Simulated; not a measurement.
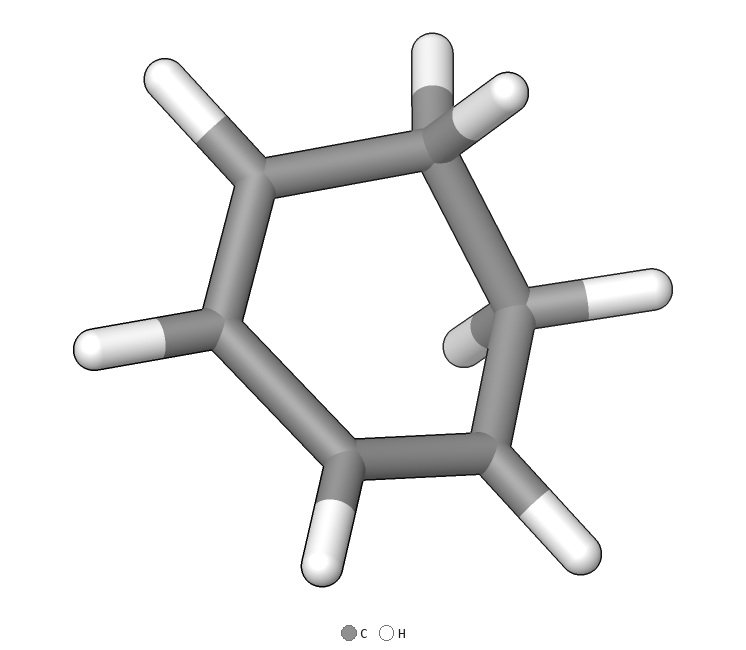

The picture shows a molecular structure as a stick model.

Computed geometry: PBE0-D4/def2-TZVP optimisation.

Question: Give the formula.

Answer: C6H8, 14 atoms: 6 carbon and 8 hydrogen.

Question: Count the bonded pairs by element.

Answer: 8 C–H, 6 C–C.

The parts below concern this one geometry. Atoms keep their numbers from picture to picture.

## Shape

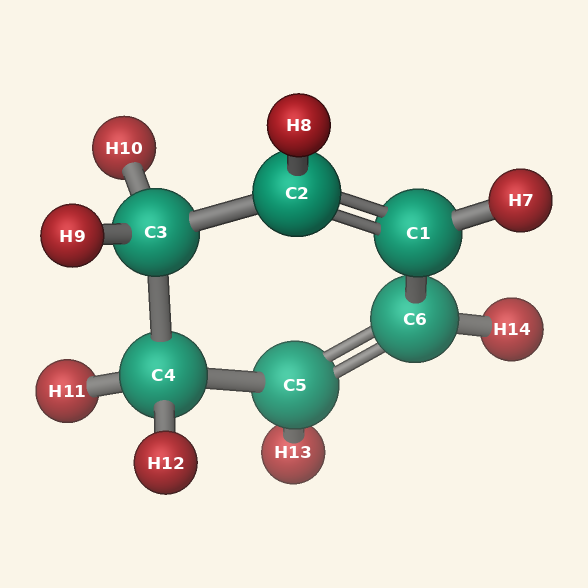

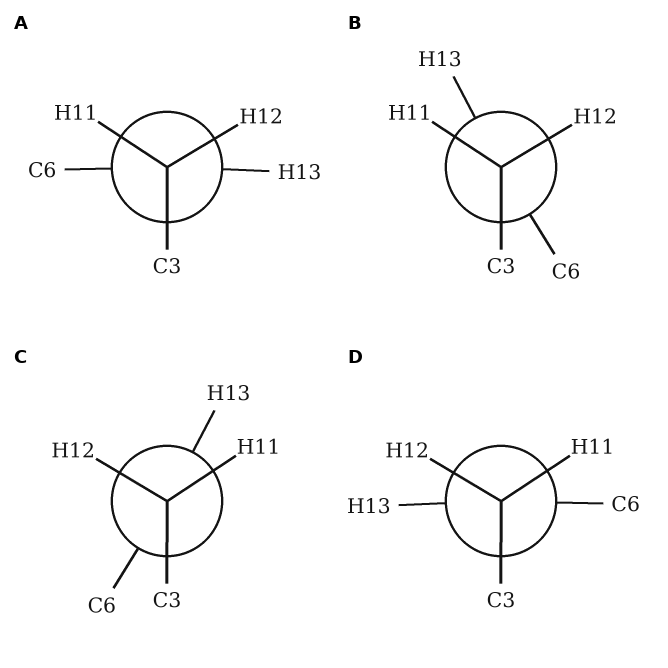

Depth is shown by fading: the farther an atom, the more it takes the colour of the background. Bonds that would overlap in a projection are set slightly apart.

Question: Which Newman projection shows the view along C4–C5, with C4 in front?

Answer: C. The torsion angle C3–C4–C5–C6 is 31°, synclinal (gauche).

## Vibrations

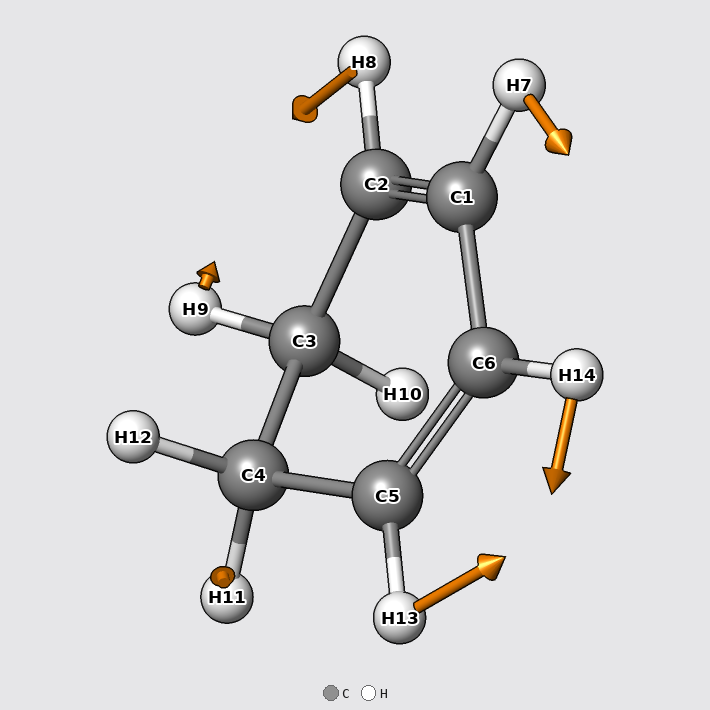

The arrows show one normal mode. Harmonic vibrations computed with RKS PBE0-D4/def2-TZVP at a stationary point of the same level.

Question: Describe the motion.

Answer: Mostly C–C–H bending.

Question: Estimate its harmonic wavenumber.

Answer: 1200 cm⁻¹; it is mode 19 of 36 counted from the lowest.

## Levels of theory compared

Program: an electronic-structure code.

Tabulate dipole (D), HOMO energy (eV) at these levels: B3LYP-D4/def2-TZVPP; PBE-D4/def2-TZVPP; r2SCAN-D4/def2-TZVPP; ωB97M-V/def2-TZVPP.

| level | dipole (D) | HOMO energy (eV) |
| --- | --- | --- |
| B3LYP-D4/def2-TZVPP | 0.47 | −5.95 |
| PBE-D4/def2-TZVPP | 0.50 | −5.15 |
| r2SCAN-D4/def2-TZVPP | 0.52 | −5.28 |
| ωB97M-V/def2-TZVPP | 0.48 | −8.28 |

## Charges

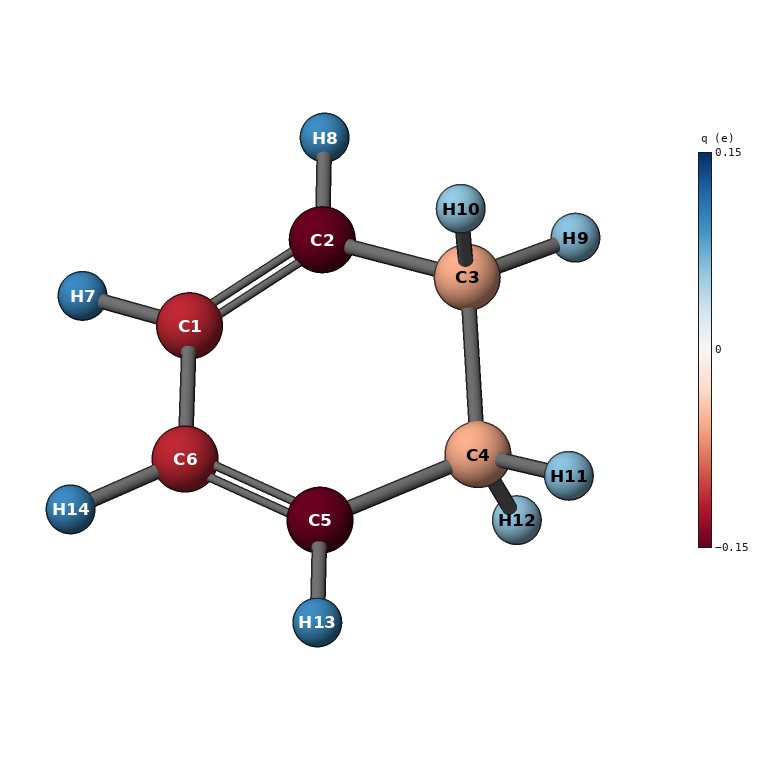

Atoms are coloured by their Mulliken charges. Level of theory: RKS PBE-D4/def2-TZVPP.

Question: Which atom carries the highest charge (most positive or least negative)?

Answer: H7, H8, H13, H14 (0.10 e).

Question: And the lowest?

Answer: C2, C5 (−0.15 e).

Give the Mulliken charges atom by atom.

```csv
atom,value (e)
C1,−0.11
C2,−0.15
C3,−0.06
C4,−0.06
C5,−0.15
C6,−0.11
H7,0.10
H8,0.10
H9,0.06
H10,0.06
H11,0.06
H12,0.06
H13,0.10
H14,0.10
```

Mulliken values depend strongly on the basis set and can even reverse the polarity of a bond.

Wall times with 14 atoms in the input: PBE-D4/def2-TZVPP single point, 3.8 s; B3LYP-D4/def2-TZVPP single point, 7.5 s; r2SCAN-D4/def2-TZVPP single point, 7.5 s; wB97M-V/def2-TZVPP single point, 17 s; PBE0-D4/def2-TZVP relaxation, 52 s; PBE0-D4/def2-TZVP vibrational analysis, 4.7 min. They ran on 4 threads of Arm Neoverse V1. Launch command: `dft run in.yaml --threads 4 --pin off --events-out ev --progress --plain --max-ram 10444MiB`. This isn't a like-for-like benchmark. The hosts were shared, so the times are rough. The program was a development build.
